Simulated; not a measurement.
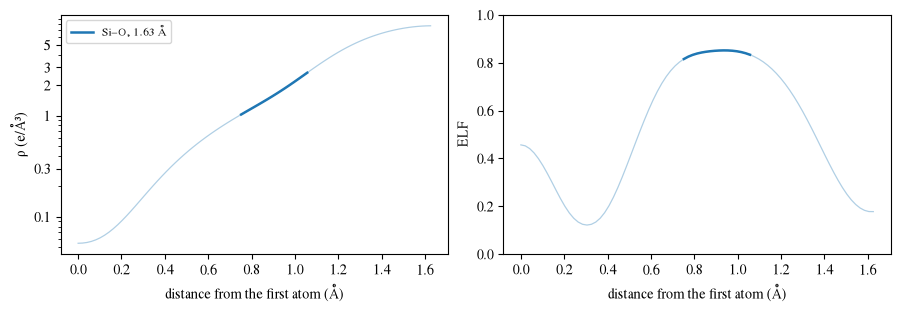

SiO2. Valence electron density and electron localisation function along straight lines between neighbouring atoms. Thin, pale parts lie inside the atomic spheres.

Space group P3₂21; a generated structure, not necessarily the stable one.

All numbers below come from DFT PBE, scalar-relativistic, plane waves, PAW.

Core electrons are frozen (PAW), and the valence fields are smoothed inside the atomic spheres.

Q: What kind of bonding do the profiles show?

A: Si–O (1.63 Å): the density is about 1.2 e/Å³ at the midpoint; the ELF peaks at about 0.85 between the atoms, as expected for a polar covalent bond.

Run time: the PBE cell relaxation behind this (9 atoms in its input) needed 13 s of wall time on 2 threads of AMD EPYC 9R45 (Zen 5), with a peak memory of 0.48 GiB. The host was shared with other jobs. The program was a development build.
